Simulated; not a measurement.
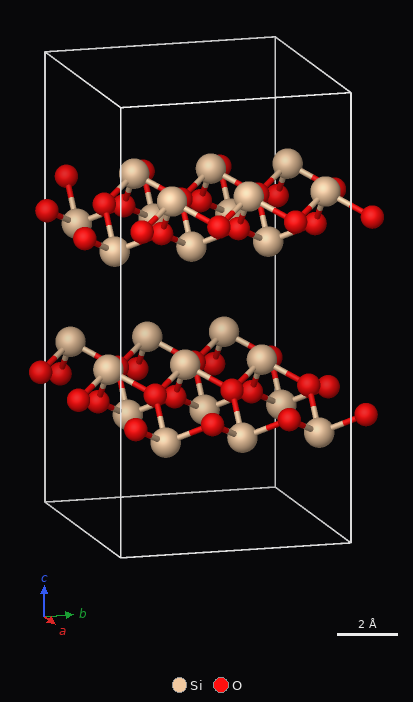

The structure as given in the input (ball-and-stick view of the 2 × 3 repeat of the cell, with the vacuum cut short, seen slightly off an axis; bonded neighbours outside the cell are drawn too). Near neighbours in the crystal (not all of them lie inside the picture): Si has 3 O at 1.83 Å; O has 3 Si at 1.83 Å.

Single-point calculation, with input and output: SiO

The run: single-point calculation of SiO (slab, 8 atoms in the cell). Method and program: DFT PBE+D3(BJ), scalar-relativistic, plane waves, PAW, PAW set soft_1, no spin polarisation.

The input:
```yaml
crystal:
  lattice:
    - [4.4348229101, 0.0, 0.0]
    - [0.0, 2.6747402367, 0.0]
    - [0.0, 0.0, 21.7143812032]
  atoms:
    - { symbol: Si, position: [0.167983186, 0.25, 0.3042771765] }
    - { symbol: Si, position: [0.667983186, 0.75, 0.2072359308] }
    - { symbol: O, position: [0.392016814, 0.75, 0.2699174868] }
    - { symbol: O, position: [-0.107983186, 0.25, 0.2415956205] }
    - { symbol: Si, position: [-0.1653501473, -0.25, 0.5947386242] }
    - { symbol: Si, position: [0.3346498527, 0.25, 0.4976973785] }
    - { symbol: O, position: [0.0586834807, 0.25, 0.5603789346] }
    - { symbol: O, position: [-0.4413165193, -0.25, 0.5320570682] }
basis:
  ecutwfc: 420
kpoints:
  mp_grid: { grid: [6, 10, 1] }
hamiltonian:
  xc: pbe
  pseudopotentials: { kind: paw, paw: { folder: soft_1 } }
  dispersion: d3bj
scf:
  occupations: { method: gaussian, width: 0.05 }
output:
  forces: true
  eigenvalues: true
  write_density: true
  write_potential: true
  elf: true
  volumetric_format: npy
efield:
  axis: 3
  dipole_correction: true
  ramp_width: 0.04
```

Run as:
```bash
dft run input.yaml --threads 1 --pin off --max-ram 3072MiB --backend cpu --events-out ev --progress --plain --runs-dir out
```

The program's output:
```
Engine: dft, aarch64-unknown-linux-gnu
Pseudopotentials: kind: paw
Pseudopotential: Si, paw, valence charge 4, recommended cutoff 420 eV (normal), [file]
Pseudopotential: O, paw, valence charge 6, recommended cutoff 420 eV (normal), [file]
Functional definition: PBE
  parameter kappa = 0.804
  parameter beta = 0.06672455060314922
  exchange = pbe_x(kappa = kappa, mu = beta*pi^2/3)
  correlation = pbe_c(beta = beta)
Crystal: 8 atoms, lattice volume = 257.576 Å³
Basis set: ecut = 420 eV, 5095 PW (Γ), exchange–correlation on 60×36×300 points (8 copies of the dense FFT grid, shifted against one another)
Bands: 28, of which v1, the nominal top of the filled ones, is band 20 counted from 1 (19 counted from 0)
Symmetry: 2 space group operations
Space group: Pm (ITA 6), of the structure as read, at distance tolerance 6.4e-5 Å
k-points: 24 of 60 (time reversal used)
Non-local potential: Si, projectors of the file, l = 0: 2, l = 1: 2, l = 2: 1
Non-local potential: O, projectors of the file, l = 0: 2, l = 1: 2, l = 2: 1
PAW form: soft (Blöchl's): semilocal exchange-correlation on the pseudo side does not see the compensation charge
PAW one-centre angular grid: Si, 110 points (default); XC on 64 Gauss nodes
PAW one-centre angular grid: O, 110 points (default); XC on 64 Gauss nodes
Initial density: superposition of atomic densities (neutral atoms: chi_scale 0, normalization atom)
Initial wavefunctions: pseudopotential atomic-orbital guess
Functional: x = pbe(κ = 0.804, μ = 0.2195149727645171), c = pbe(β = 0.06672455060314922)
SCF iter   1: F=—  HF=-4819.442887 eV  |F-HF|=—  |Δ(HF+E_count)|=         —  Δρ=8.61e-2  dr2=1.78e1  ethr=3.10e-3  p=0.000 e·Å  D=4.16e-7 V/Å  ΔV_dip=-0.00 eV  dr2_dipole=4.41e-5  V_vac-E_F(+/−)=5.70/5.70 eV  ⟨swp⟩=10.0  Hψ=4331  notcnv=0
efield: sawtooth ramp at fractional position 0.8810 (placed from the atoms, in the widest stretch of the axis that holds none; the zero of the levels goes with the place), width 0.0400; the density the first Hamiltonian is built on has a dipole p = 0.000 e·Å; the dipole correction subtracts the counter field D = 4.16e-7 V/Å, which shifts the + side's vacuum level by -0.00 eV against the − side's; the planar-averaged density in the ramp window peaks in size at 2.1e-6 e/Å³
preconditioner: auto → Resta (q_TF=auto, 2.000 Å⁻¹)  ε∞=2.4  [insulator: Δε(μ)=0.977 eV  Ē_g=11.199 eV  σ=0.050 eV  W_gap=1.00  n_scr=30 (ndim 8)  ℏωp=13.1 eV  f_vac=0.452  D(μ)=0.00/eV (n_scr^D=0)  ε∞_Penn≈2.4  vacuum switching on, ρ_ref=9.1e-3 e/Å³]
SCF iter   2: F=—  HF=-4815.050451 eV  |F-HF|=—  |Δ(HF+E_count)|=    4.39e0  Δρ=3.75e-2  dr2=1.84e0  ethr=3.10e-3  p=0.003 e·Å  D=2.34e-3 V/Å  ΔV_dip=-0.05 eV  dr2_dipole=1.73e-5  V_vac-E_F(+/−)=4.79/4.85 eV  ⟨swp⟩=4.1  Hψ=2027  notcnv=0  defer=84
SCF iter   3: F=—  HF=-4814.685334 eV  |F-HF|=—  |Δ(HF+E_count)|=   3.65e-1  Δρ=1.35e-2  dr2=2.99e-1  ethr=3.10e-3  p=0.005 e·Å  D=3.43e-3 V/Å  ΔV_dip=-0.07 eV  dr2_dipole=2.57e-6  V_vac-E_F(+/−)=4.91/4.99 eV  ⟨swp⟩=2.5  Hψ=1313  notcnv=0  defer=86
SCF iter   4: F=—  HF=-4814.663425 eV  |F-HF|=—  |Δ(HF+E_count)|=   2.19e-2  Δρ=1.26e-3  dr2=5.73e-3  ethr=7.47e-4  p=0.006 e·Å  D=4.46e-3 V/Å  ΔV_dip=-0.10 eV  dr2_dipole=4.51e-6  V_vac-E_F(+/−)=4.65/4.75 eV  ⟨swp⟩=2.9  Hψ=1071  notcnv=0  defer=86
SCF iter   5: F=—  HF=-4814.664112 eV  |F-HF|=—  |Δ(HF+E_count)|=   6.87e-4  Δρ=3.95e-4  dr2=4.78e-4  ethr=1.43e-5  p=0.007 e·Å  D=5.26e-3 V/Å  ΔV_dip=-0.11 eV  dr2_dipole=3.03e-6  V_vac-E_F(+/−)=4.66/4.78 eV  ⟨swp⟩=2.2  Hψ=996  notcnv=0  defer=86
SCF iter   6: F=—  HF=-4814.664503 eV  |F-HF|=—  |Δ(HF+E_count)|=   3.91e-4  Δρ=1.70e-4  dr2=6.18e-4  ethr=1.20e-6  p=0.006 e·Å  D=4.24e-3 V/Å  ΔV_dip=-0.09 eV  dr2_dipole=1.47e-5  V_vac-E_F(+/−)=4.63/4.72 eV  ⟨swp⟩=2.2  Hψ=1087  notcnv=0  defer=86
SCF iter   7: F=—  HF=-4814.664428 eV  |F-HF|=—  |Δ(HF+E_count)|=   7.54e-5  Δρ=4.95e-5  dr2=6.64e-6  ethr=1.20e-6  p=0.007 e·Å  D=5.03e-3 V/Å  ΔV_dip=-0.11 eV  dr2_dipole=1.56e-7  V_vac-E_F(+/−)=4.65/4.76 eV  ⟨swp⟩=2.1  Hψ=825  notcnv=0  defer=86
SCF iter   8: F=—  HF=-4814.664597 eV  |F-HF|=—  |Δ(HF+E_count)|=   1.69e-4  Δρ=1.77e-5  dr2=8.42e-7  ethr=1.66e-8  p=0.007 e·Å  D=4.92e-3 V/Å  ΔV_dip=-0.11 eV  dr2_dipole=4.38e-8  V_vac-E_F(+/−)=4.65/4.75 eV  ⟨swp⟩=2.0  Hψ=1060  notcnv=0  defer=86
SCF iter   9: F=—  HF=-4814.664598 eV  |F-HF|=—  |Δ(HF+E_count)|=   2.52e-7  Δρ=1.92e-5  dr2=1.04e-6  ethr=2.11e-9  p=0.007 e·Å  D=5.03e-3 V/Å  ΔV_dip=-0.11 eV  dr2_dipole=1.58e-7  V_vac-E_F(+/−)=4.65/4.76 eV  ⟨swp⟩=2.0  Hψ=1066  notcnv=0  defer=86
SCF iter  10: F=-4814.664597 eV  HF=-4814.664597 eV  |F-HF|=5.24e-9  |Δ(HF+E_count)|=   2.39e-7  Δρ=1.77e-6  dr2=7.55e-9  ethr=2.50e-10  p=0.007 e·Å  D=4.96e-3 V/Å  ΔV_dip=-0.11 eV  dr2_dipole=2.62e-10  V_vac-E_F(+/−)=4.65/4.75 eV  ⟨swp⟩=20.2  Hψ=7129  notcnv=0
SCF 1 converged in 10 iterations: F = -4814.664597 eV  dr2 = 7.55e-9
  greatest PAW one-centre occupation: 0.865 electrons in one spin orbital (limit 2), on the O atom at site 7 (counted from 0), in its partial waves of l = 0
```

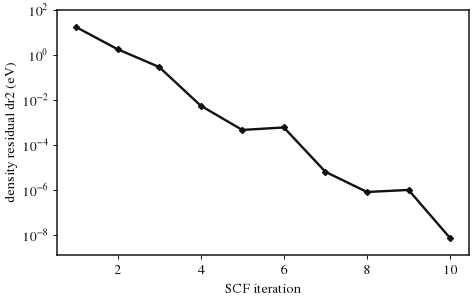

Convergence of the self-consistent field: density residual dr2 against the SCF iteration. The residual falls almost steadily, with no more than small rises.

```
WARN: The output density's exchange-correlation potential varies sharply where the density is thin. Do not read a vacuum level from v_tot or v_xc, or from such a field of the output density. On a cell that repeats whose density bears no net charge and no dipole along the vacuum's axis use v_es (v_loc + v_h of the components); under efield.dipole_correction with no amplitude use v_es + v_field, which holds any external_charges[].barrier, or the levels of the report's work_function block, which leave it out; under a non-zero efield.amplitude the vacuum is tilted and has no level; on a cell that repeats and bears such a dipole with no correction it is tilted too, and efield.dipole_correction with no amplitude gives each side of its ramp a level where efield: is served; in a cell that repeats whose density bears a net charge (total_charge, or a fill off its count) it is curved and has none; of a slab under crystal.periodic whose density bears no net charge use v_es, which has a level on each side, short of where the two are joined; of another it falls or rises all the way out and has none; of a slab beside external_charges read slab_vacuum_level instead, which it has where they leave it neutral. The grid or the basis barely resolves most such structure, and the values can differ between equally converged runs; as a rule a tighter scf.convergence.dr2_threshold does not remove it. Where the density itself ripples (under the LDA too) a higher basis.ecutwfc lessens it. The files hold the spikes' plane waves up to the density's cutoff. Files: v_tot_of_output_density and the like, and their columns of v_z.tsv (output.write_potential); v_xc_of_output_density and the like, and their columns of v_comp_z.tsv (output.write_potential_components). Measured: with its Gaussian average of σ = 0.25 Å subtracted twice, the exchange-correlation potential is over 0.1 eV at 78 of the grid points where the equally averaged density (valence and model cores) is under 1e-3 e/Å³, and 0.196 eV at the most among them, at an averaged density of 9.6e-4 e/Å³. The input density's (outcome.potential() and, of a run that writes arrays, v_tot and v_xc) is over 0.1 eV, so measured, at 78 points of its own thin density, 0.195 eV at the most. See output.write_potential in the manual, Limitations
SCF converged after 10 iterations
Free energy (F): -4814.664597 eV
Harris-Foulkes:  -4814.664597 eV  (|F-HF|=5.24e-9)
Internal energy: -4814.664597 eV  (E = F + TS)
E sigma→0 (E₀):  -4814.664597 eV
Fermi energy:    0.460769 eV
Dipole field:    D = 0.004976 V/Å  (p = 0.007083 e·Å, saw-weighted, corrected)
Work function:   Φ+ = 4.6466 eV   Φ− = 4.7546 eV
Levels:          The Fermi level and band energies are counted from a zero that moves with the ramp; work functions are not
--- Per-component energies (eV) ---
  E_band       = -357.592433
  E_kinetic    = 843.583728
  E_local      = -13333.905673  (includes V_loc(G=0)·N_el)
  E_nonlocal   = 298.241773
  E_hartree    = 6284.383335
  E_xc         = -511.987607
  E_vxc        = -555.773587  (∫ρ·V_xc dr)
  E_paw        = -2695.329180  (= ΣΔE_a)
  E_vpaw       = -178.509203  (= ΣTr[D̂ρ^β])
  E_aug_tail   = 0.003280  (compensation charges beyond the density's cutoff)
  E_efield     = 0.000018  (sawtooth field / dipole correction)
  E_vefield    = 0.000035  (∫n·V_field dr)
  E_ewald      = 4301.400506
  E_disp       = -1.054777  (pairwise vdW)
  E_smearing   = -0.000000  (= −TS)
  E_closure    = -0.000000  (closes the sum)
  Σ components = -4814.664597   (vs F -4814.664597, Δ=0.00e0)
--- Forces (eV/Å), atoms counted from 1 ---
  atom   1  Si    -0.03398675     0.00000000     0.03141156
  atom   2  Si     0.00994598     0.00000000     0.00332350
  atom   3  O      0.01055245     0.00000000     0.01932118
  atom   4  O     -0.00887787     0.00000000    -0.01726118
  atom   5  Si    -0.00614990     0.00000000    -0.00406241
  atom   6  Si     0.01045572     0.00000000    -0.02897774
  atom   7  O      0.00047096     0.00000000    -0.01423971
  atom   8  O      0.01759532     0.00000000     0.01048502
  max |Σ_I F_I| component: 5.93e-6 eV/Å
--- Band table (eV; the first three rows and the last of 24) ---
  k-point 0: bands = ["-22.4797", "-22.3726", "-20.6956", "-20.5888", "-11.6960", "-11.5871", "-7.7598", "-7.6509", "-7.0438", "-6.9323", "-5.7445", "-5.6377", "-4.9616", "-4.7850", "-4.5801", "-4.4735", "-3.6028", "-3.4356", "-1.6813", "-1.1989", "2.2583", "2.4561", "3.3045", "3.9918", "4.8180", "4.8893", "5.0033", "5.4610"]
  k-point 1: bands = ["-22.3757", "-22.2685", "-20.6497", "-20.5429", "-11.5679", "-11.4591", "-7.7211", "-7.6125", "-6.9335", "-6.8226", "-6.2222", "-6.1155", "-5.4939", "-5.3769", "-4.4551", "-4.3348", "-3.5379", "-3.3375", "-1.5889", "-1.1178", "2.5868", "2.7943", "3.4302", "4.0855", "4.9569", "5.1620", "5.2170", "5.6971"]
  k-point 2: bands = ["-22.0785", "-21.9713", "-20.5388", "-20.4319", "-11.2046", "-11.0960", "-7.6564", "-7.5484", "-7.3690", "-7.2626", "-6.6793", "-6.5726", "-6.4986", "-6.3905", "-4.2832", "-4.1748", "-3.2809", "-3.0111", "-1.3338", "-0.8965", "3.2796", "3.4591", "3.5666", "3.8733", "5.2022", "5.4301", "5.7820", "6.3728"]
  k-point 23: bands = ["-20.6822", "-20.6795", "-20.5790", "-20.5684", "-10.6615", "-10.6611", "-10.5561", "-10.5524", "-7.4560", "-7.4553", "-7.3501", "-7.3468", "-4.6363", "-4.6337", "-4.5325", "-4.5245", "-0.7782", "-0.6625", "-0.5461", "-0.4604", "1.5913", "1.6013", "1.8398", "1.8647", "4.5553", "4.7321", "4.8414", "4.9928"]
```

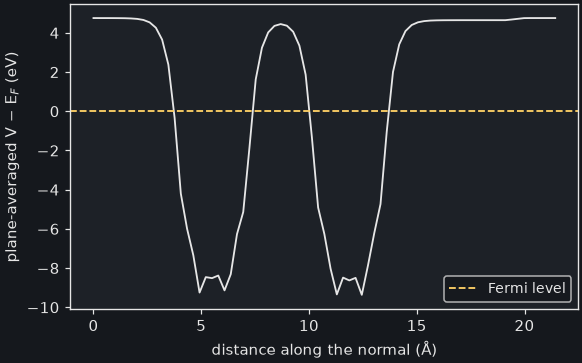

Plane average of the electrostatic potential energy of an electron across the cell, from the Fermi level. The vacuum level lies 4.65 eV above the Fermi level on the upper side and 4.75 eV on the lower.

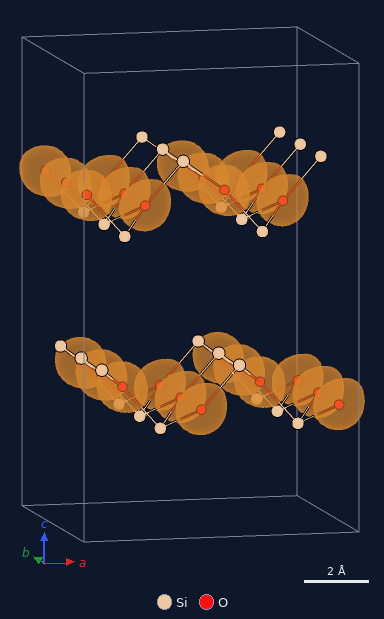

Isosurface of the valence pseudo-density at 0.8 e/Å³ (orange), seen slightly off an axis. Sticks mark near contacts. At this value the density breaks into separate islands; it holds about 50 % of the electrons treated as valence. It is pinched off along the Si–O (1.83 Å) contacts. On the grid the lowest density along these lines, outside the cores, is 0.57 e/Å³ (Si–O, 1.83 Å). The fields are those of the smooth PAW valence density.

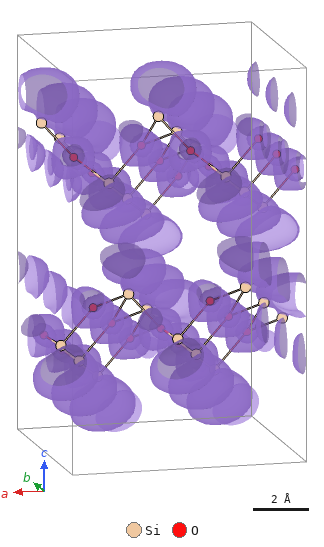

Isosurface of the electron localisation function at 0.75 (purple), seen at an oblique angle. Core shells and regions of very low density are left out. Sticks mark near contacts. Counts are for one cell; the picture repeats the cell along the surface.  Values along the shortest contacts: Si–O (1.83 Å): the ELF peaks at about 0.85 between the atoms, which marks a shared but strongly polarised pair.

Summary:

```json
{"quantity": "outcome", "value": "converged"}
{"quantity": "electrons treated", "value": "40"}
{"quantity": "free energy", "value": "−4814.6646 eV"}
{"quantity": "work function, top face", "value": "4.65 eV"}
{"quantity": "work function, bottom face", "value": "4.75 eV"}
{"quantity": "Fermi energy", "value": "0.461 eV"}
{"quantity": "gap on the k-point mesh", "value": "0.99 eV"}
{"quantity": "work function (upper face)", "value": "4.65 eV"}
{"quantity": "largest force (length of the vector)", "value": "0.046 eV/Å"}
{"quantity": "hardware", "value": "1 thread of Arm Neoverse V1, 24 GiB of memory available, shared host"}
{"quantity": "wall time", "value": "24 s"}
{"quantity": "peak memory", "value": "0.43 GiB"}
```

Remarks:

Warnings of the run: the exchange-correlation potential is rough where the density is thin.
